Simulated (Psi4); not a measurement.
**Molecular dynamics, with input and output: C$_{3}$H$_{5}$Ga (part 1 of 2)**

C$_{3}$H$_{5}$Ga, SMILES C#[C][GaH][CH3], computed with SVWN-RPA/6-31G, RKS (Psi4 1.11).

The geometry comes from this level: PBE0-D4/def2-TZVP.

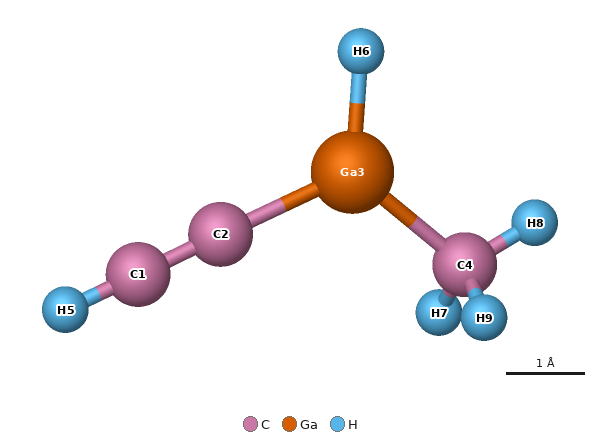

The input geometry (ball-and-stick view, seen at a tilt; atoms are numbered from 1 in the order of the input). Sticks mark near contacts. Bond lengths as drawn: C–C 1.21 Å, C–Ga 1.93 to 1.96 Å, C–H 1.07 to 1.09 Å and Ga–H 1.56 Å.

## Input file (run_ase.py)
```python
import numpy as np
from ase.calculators.psi4 import Psi4
from ase import Atoms
from ase import units
from ase.md.velocitydistribution import MaxwellBoltzmannDistribution, Stationary
from ase.md.verlet import VelocityVerlet

mol = Atoms(['C', 'C', 'Ga', 'C', 'H', 'H', 'H', 'H', 'H'], positions=[
    [1.498700, 0.816800, -2.138700],
    [0.950000, 0.745200, -1.062800],
    [0.068800, 0.611200, 0.643700],
    [-1.036100, -0.972500, 0.966400],
    [1.983700, 0.883100, -3.086100],
    [0.292600, 1.783100, 1.655500],
    [-0.451400, -1.877200, 0.782100],
    [-1.435200, -1.006300, 1.980000],
    [-1.871000, -0.983500, 0.260000],
])
calc = Psi4(atoms=mol, method='svwn', basis='6-31G', memory='1600MB', num_threads=1, charge=0, multiplicity=1, label='c3h5ga')
calc.psi4.set_options({'df_basis_scf': 'def2-universal-jkfit'})
mol.calc = calc

MaxwellBoltzmannDistribution(mol, temperature_K=1000.0, rng=np.random.default_rng(137))
Stationary(mol)
dyn = VelocityVerlet(mol, 0.5 * units.fs)
def show():
    ep, ek = mol.get_potential_energy(), mol.get_kinetic_energy()
    print(f'step {dyn.nsteps:3d}  Epot {ep:14.6f}  Ekin {ek:9.6f}  Etot {ep + ek:14.6f} eV  T {mol.get_temperature():7.1f} K')
dyn.attach(show)
dyn.run(25)
```

Launch command:
```bash
python run_ase.py
```

## Log
```
gradient() will perform analytic gradient computation.

   => Loading Basis Set <=

    Name: 6-31G
    Role: ORBITAL
    Keyword: BASIS

         ---------------------------------------------------------
                                   SCF
                              RKS Reference
                        1 Threads,   1525 MiB Core
         ---------------------------------------------------------

  ==> Geometry <==

    Molecular point group: c1
    Full point group: C1

    Geometry (in Angstrom), charge = 0, multiplicity = 1:

       Center              X                  Y                   Z               Mass
    ------------   -----------------  -----------------  -----------------  -----------------
         C            1.244203737500     0.326376288233    -2.320113618638    12.000000000000
         C            0.724984573937     0.266157389898    -1.180627522855    12.000000000000
         GA          -0.102221702131     0.166572159087     0.460164465012    68.925573500000
         C           -1.103289774946    -1.310029116100     0.786666928400    12.000000000000
         H            1.779949302604     0.438240605765    -3.205455544631     1.007825032230
         H           -0.707076787092     1.228137530570     1.545003984831     1.007825032230
         H           -0.917042795474    -2.275041238392     0.380540279331     1.007825032230
         H           -1.454584222887    -1.335607861948     1.893703302288     1.007825032230
         H           -2.020366264497    -0.904573078098     0.231385339941     1.007825032230

  Running in c1 symmetry.

  Rotational constants: A =      0.50264  B =      0.09722  C =      0.08293 [cm^-1]
  Rotational constants: A =  15068.71580  B =   2914.57055  C =   2486.14433 [MHz]
  Nuclear repulsion =  222.778807098131807

  Charge       = 0
  Multiplicity = 1
  Electrons    = 54
  Nalpha       = 27
  Nbeta        = 27

  ==> Algorithm <==

  SCF Algorithm Type is DF.
  DIIS enabled.
  MOM disabled.
  Fractional occupation disabled.
  Guess Type is SAD.
  Energy threshold   = 1.00e-08
  Density threshold  = 1.00e-08
  Integral threshold = 1.00e-12

  ==> Primary Basis <==

  Basis Set: 6-31G
    Blend: 6-31G
    Number of shells: 36
    Number of basis functions: 66
    Number of Cartesian functions: 66
    Spherical Harmonics?: false
    Max angular momentum: 2

  ==> DFT Potential <==

   => LibXC <=

    Version 7.1.2

   => Composite Functional: SVWN <=

    Slater exchange
    Vosko, Wilk & Nusair (VWN5_RPA)

    Deriv               =              1
    GGA                 =          FALSE
    Meta                =          FALSE

    Exchange Hybrid     =          FALSE
    MP2 Hybrid          =          FALSE

   => Exchange Functionals <=

    1.0000         XC_LDA_X

   => Correlation Functionals <=

    1.0000   XC_LDA_C_VWN_RPA

   => LibXC Density Thresholds  <==

    XC_LDA_C_VWN_RPA:  1.00E-15
    XC_LDA_X:  1.00E-15

   => Molecular Quadrature <=

    Radial Scheme          =       TREUTLER
    Pruning Scheme         =           NONE
    Nuclear Scheme         =       TREUTLER

    Blocking Scheme        =         OCTREE
    BS radius alpha        =              1
    Pruning alpha          =              1
    Radial Points          =             75
    Spherical Points       =            302
    Total Points           =         195655
    Total Blocks           =           1496
    Max Points             =            256
    Max Functions          =             65
    Weights Tolerance      =       1.00E-15

   => Loading Basis Set <=

    Name: DEF2-UNIVERSAL-JKFIT
    Role: JKFIT
    Keyword: DF_BASIS_SCF

  ==> Integral Setup <==

  DFHelper Memory: AOs need 0.030 GiB; user supplied 1.051 GiB.
  SCF_SUBTYPE=INCORE selected. In-core MEM_DF algorithm will be used.
  Using in-core AOs.

  ==> MemDFJK: Density-Fitted J/K Matrices <==

    J tasked:                   Yes
    K tasked:                    No
    wK tasked:                   No
    Memory [MiB]:              1076
    Algorithm:                 Core
    Schwarz Cutoff:           1E-12
    Mask sparsity (%):       2.3416
    Fitting Condition:        1E-10

   => Auxiliary Basis Set <=

  Basis Set: DEF2-UNIVERSAL-JKFIT
    Blend: DEF2-UNIVERSAL-JKFIT
    Number of shells: 165
    Number of basis functions: 738
    Number of Cartesian functions: 738
    Spherical Harmonics?: false
    Max angular momentum: 5

  Cached 100.0% of DFT collocation blocks in 0.067 [GiB].

  Minimum eigenvalue in the overlap matrix is 7.8553756068E-04.
  Reciprocal condition number of the overlap matrix is 1.5010713331E-04.
    Using symmetric orthogonalization.

  ==> Pre-Iterations <==

  SCF Guess: Superposition of Atomic Densities via on-the-fly atomic UHF (no occupation information).

   -------------------------
    Irrep   Nso     Nmo
   -------------------------
     A         66      66
   -------------------------
    Total      66      66
   -------------------------

  ==> Iterations <==

                           Total Energy        Delta E     RMS |[F,P]|

   @DF-RKS iter SAD: -2035.42789188078814   -2.03543e+03   0.00000e+00
   @DF-RKS iter   1: -2036.21183252595597   -7.83941e-01   5.00679e-02 ADIIS/DIIS
   @DF-RKS iter   2: -1981.38817433024519    5.48237e+01   1.20557e-01 ADIIS
   @DF-RKS iter   3: -2036.76811307844241   -5.53799e+01   4.81483e-02 ADIIS/DIIS
   @DF-RKS iter   4: -2038.58837254999480   -1.82026e+00   5.43958e-03 ADIIS/DIIS
   @DF-RKS iter   5: -2038.43504336043702    1.53329e-01   9.59356e-03 ADIIS/DIIS
   @DF-RKS iter   6: -2038.65571203656373   -2.20669e-01   2.73542e-03 ADIIS/DIIS
   @DF-RKS iter   7: -2038.67369464139711   -1.79826e-02   5.52795e-04 ADIIS/DIIS
   @DF-RKS iter   8: -2038.67407497603494   -3.80335e-04   2.13922e-04 ADIIS/DIIS
   @DF-RKS iter   9: -2038.67419207981266   -1.17104e-04   5.59066e-05 DIIS
   @DF-RKS iter  10: -2038.67420106175450   -8.98194e-06   9.42526e-06 DIIS
   @DF-RKS iter  11: -2038.67420135256452   -2.90810e-07   2.25714e-06 DIIS
   @DF-RKS iter  12: -2038.67420136633359   -1.37691e-08   2.98123e-07 DIIS
   @DF-RKS iter  13: -2038.67420136655846   -2.24873e-10   1.00491e-07 DIIS
   @DF-RKS iter  14: -2038.67420136658279   -2.43290e-11   2.09018e-08 DIIS
   @DF-RKS iter  15: -2038.67420136658552   -2.72848e-12   1.21987e-09 DIIS
  Energy and wave function converged.

  ==> Post-Iterations <==

   Electrons on quadrature grid:
      Ntotal   =   54.0000107420 ; deviation = 1.074e-05

    Orbital Energies [Eh]
    ---------------------

    Doubly Occupied:

       1A   -370.188596     2A    -45.236875     3A    -40.139919
       4A    -40.137707     5A    -40.136269     6A     -9.815451
       7A     -9.805135     8A     -9.777583     9A     -5.221225
      10A     -3.570689    11A     -3.563233    12A     -3.560152
      13A     -0.714762    14A     -0.714421    15A     -0.698045
      16A     -0.696062    17A     -0.694635    18A     -0.678330
      19A     -0.627756    20A     -0.516348    21A     -0.438814
      22A     -0.387373    23A     -0.362471    24A     -0.310311
      25A     -0.285416    26A     -0.276436    27A     -0.245733

    Virtual:

      28A     -0.107769    29A     -0.045186    30A     -0.006923
      31A      0.012662    32A      0.030741    33A      0.052195
      34A      0.075202    35A      0.078929    36A      0.095692
      37A      0.119875    38A      0.141392    39A      0.187475
      40A      0.242868    41A      0.261922    42A      0.397050
      43A      0.489895    44A      0.511555    45A      0.519083
      46A      0.550253    47A      0.567808    48A      0.642908
      49A      0.692785    50A      0.709075    51A      0.740384
      52A      0.826164    53A      0.863656    54A      0.938136
      55A      0.959871    56A      0.973003    57A      1.047027
      58A      1.151724    59A      1.331663    60A      1.505963
      61A      2.328252    62A      2.348199    63A      2.364819
      64A      2.489739    65A      2.646848    66A     67.182128

    Final Occupation by Irrep:
              A
    DOCC [    27 ]
    NA   [    27 ]
    NB   [    27 ]

  @DF-RKS Final Energy: -2038.67420136658552

   => Energetics <=

    Nuclear Repulsion Energy =            222.7788070981318072
    One-Electron Energy =               -3283.9976835382371974
    Two-Electron Energy =                1112.5796041891064760
    DFT Exchange-Correlation Energy =     -90.0349291155867206
    Empirical Dispersion Energy =           0.0000000000000000
    VV10 Nonlocal Energy =                  0.0000000000000000
    Total Energy =                      -2038.6742013665855211

Computation Completed

Properties will be evaluated at   0.000000,   0.000000,   0.000000 [a0]

Properties computed using the SCF density matrix

 Multipole Moments:

 ------------------------------------------------------------------------------------
     Multipole            Electronic (a.u.)      Nuclear  (a.u.)        Total (a.u.)
 ------------------------------------------------------------------------------------

 L = 1.  Multiply by 2.5417464519 to convert [e a0] to [Debye]
 Dipole X            :          2.5592543           -2.4426644            0.1165900
 Dipole Y            :          3.5821642           -3.7607057           -0.1785415
 Dipole Z            :          1.9956945           -2.2188588           -0.2231642
 Magnitude           :                                                    0.3086625

 ------------------------------------------------------------------------------------

	total time  =          2 seconds =       0.03 minutes

         ------------------------------------------------------------
                                   SCF GRAD
         ------------------------------------------------------------

  ==> Geometry <==

    Molecular point group: c1
    Full point group: C1

    Geometry (in Angstrom), charge = 0, multiplicity = 1:

       Center              X                  Y                   Z               Mass
    ------------   -----------------  -----------------  -----------------  -----------------
         C            1.244203737500     0.326376288233    -2.320113618638    12.000000000000
         C            0.724984573937     0.266157389898    -1.180627522855    12.000000000000
         GA          -0.102221702131     0.166572159087     0.460164465012    68.925573500000
         C           -1.103289774946    -1.310029116100     0.786666928400    12.000000000000
         H            1.779949302604     0.438240605765    -3.205455544631     1.007825032230
         H           -0.707076787092     1.228137530570     1.545003984831     1.007825032230
         H           -0.917042795474    -2.275041238392     0.380540279331     1.007825032230
         H           -1.454584222887    -1.335607861948     1.893703302288     1.007825032230
         H           -2.020366264497    -0.904573078098     0.231385339941     1.007825032230

  Nuclear repulsion =  222.778807098131807

  ==> Basis Set <==

  Basis Set: 6-31G
    Blend: 6-31G
    Number of shells: 36
    Number of basis functions: 66
    Number of Cartesian functions: 66
    Spherical Harmonics?: false
    Max angular momentum: 2

  ==> DFJKGrad: Density-Fitted SCF Gradients <==

    Gradient:                    1
    J tasked:                  Yes
    K tasked:                   No
    wK tasked:                  No
    Integrals threads:           1
    Memory [MiB]:             1144
    Schwarz Cutoff:          1E-12
    Fitting Condition:       1E-10

   => Auxiliary Basis Set <=

  Basis Set: DEF2-UNIVERSAL-JKFIT
    Blend: DEF2-UNIVERSAL-JKFIT
    Number of shells: 165
    Number of basis functions: 738
    Number of Cartesian functions: 738
    Spherical Harmonics?: false
    Max angular momentum: 5

  ==> DFT Potential <==

   => LibXC <=

    Version 7.1.2

   => Composite Functional: SVWN <=

    Slater exchange
    Vosko, Wilk & Nusair (VWN5_RPA)

    Deriv               =              1
    GGA                 =          FALSE
    Meta                =          FALSE

    Exchange Hybrid     =          FALSE
    MP2 Hybrid          =          FALSE

   => Exchange Functionals <=

    1.0000         XC_LDA_X

   => Correlation Functionals <=

    1.0000   XC_LDA_C_VWN_RPA

   => LibXC Density Thresholds  <==

    XC_LDA_C_VWN_RPA:  1.00E-15
    XC_LDA_X:  1.00E-15

   => Molecular Quadrature <=

    Radial Scheme          =       TREUTLER
    Pruning Scheme         =           NONE
    Nuclear Scheme         =       TREUTLER

    Blocking Scheme        =         OCTREE
    BS radius alpha        =              1
    Pruning alpha          =              1
    Radial Points          =             75
    Spherical Points       =            302
    Total Points           =         195655
    Total Blocks           =           1496
    Max Points             =            256
    Max Functions          =             65
    Weights Tolerance      =       1.00E-15

  -Total Gradient:
     Atom            X                  Y                   Z
    ------   -----------------  -----------------  -----------------
       1        0.029571179487     0.003165337561    -0.073327649913
       2       -0.028095175090    -0.010515041105     0.053212473227
       3        0.001047528784    -0.030443683778    -0.015896502785
       4        0.051088003118     0.002076034994    -0.035963128426
       5       -0.012226403361    -0.001103353766     0.028209906196
       6       -0.016157750403     0.000250551691     0.014084281675
       7       -0.007667375009     0.022653807574     0.005891241157
       8       -0.011598827153     0.004587785304     0.031158134548
       9       -0.005926226546     0.009423044259    -0.007404912176

	total time  =          1 seconds =       0.02 minutes
```

## Trajectory as extended XYZ (Å, eV, eV/Å), 26 frames, from step=0 to step=25
```
9
Properties=species:S:1:pos:R:3:forces:R:3 step=0 energy=-55475.81898
C     1.4987    0.8168   -2.1387    0.6713   0.1109  -1.2795
C     0.9500    0.7452   -1.0628   -1.1699  -0.2099   2.2080
Ga    0.0688    0.6112    0.6437   -0.0575  -0.3940  -0.3543
C    -1.0361   -0.9725    0.9664    0.5279   0.7377  -0.2121
H     1.9837    0.8831   -3.0861    0.1663   0.0207  -0.3288
H     0.2926    1.7831    1.6555   -0.0143  -0.0804  -0.0726
H    -0.4514   -1.8772    0.7821    0.2321  -0.2826  -0.0576
H    -1.4352   -1.0063    1.9800   -0.0845   0.0666   0.3443
H    -1.8710   -0.9835    0.2600   -0.2742   0.0290  -0.2440
9
Properties=species:S:1:pos:R:3:forces:R:3 step=1 energy=-55475.79889
C     1.4949    0.8144   -2.1382    0.5002   0.0911  -0.9107
C     0.9499    0.7435   -1.0637   -1.3091  -0.2145   2.4971
Ga    0.0692    0.6108    0.6434   -0.0331  -0.4238  -0.4163
C    -1.0270   -0.9640    0.9651   -0.3720   0.5442   0.3274
H     1.9783    0.8834   -3.0676    0.4786   0.0604  -0.9590
H     0.2513    1.7706    1.6615    0.0369   0.0378  -0.0198
H    -0.4800   -1.8868    0.7807    0.3940  -0.3802  -0.1329
H    -1.4424   -1.0219    2.0006    0.2343   0.2079  -0.4409
H    -1.8808   -0.9701    0.2573    0.0677   0.0750   0.0586
9
Properties=species:S:1:pos:R:3:forces:R:3 step=2 energy=-55475.73547
C     1.4912    0.8119   -2.1379    0.3073   0.0650  -0.5173
C     0.9496    0.7417   -1.0641   -1.4074  -0.2135   2.7082
Ga    0.0697    0.6104    0.6431    0.0004  -0.4346  -0.4741
C    -1.0180   -0.9555    0.9638   -1.1416   0.2517   0.7408
H     1.9741    0.8839   -3.0514    0.7758   0.1016  -1.5431
H     0.2100    1.7582    1.6675    0.0816   0.1487   0.0297
H    -0.5076   -1.8973    0.7791    0.4985  -0.3997  -0.1905
H    -1.4491   -1.0370    2.0200    0.5029   0.3626  -1.0762
H    -1.8904   -0.9565    0.2547    0.3800   0.1158   0.3258
9
Properties=species:S:1:pos:R:3:forces:R:3 step=3 energy=-55475.64830
C     1.4876    0.8095   -2.1377    0.1463   0.0409  -0.1978
C     0.9490    0.7399   -1.0640   -1.4664  -0.2068   2.8441
Ga    0.0701    0.6100    0.6428    0.0420  -0.4230  -0.5233
C    -1.0092   -0.9469    0.9626   -1.7594  -0.1391   1.0305
H     1.9717    0.8846   -3.0389    1.0065   0.1360  -1.9857
H     0.1690    1.7461    1.6736    0.1200   0.2479   0.0719
H    -0.5341   -1.9088    0.7769    0.5498  -0.3279  -0.2285
H    -1.4545   -1.0512    2.0370    0.7142   0.5178  -1.5509
H    -1.8991   -0.9426    0.2529    0.6447   0.1514   0.5431
```

Time and hardware: the Psi4 run behind this (9 atoms in its input) needed 79 s on one thread of Intel Xeon 6975P-C (Granite Rapids). The host was shared with other jobs, which can slow a run.
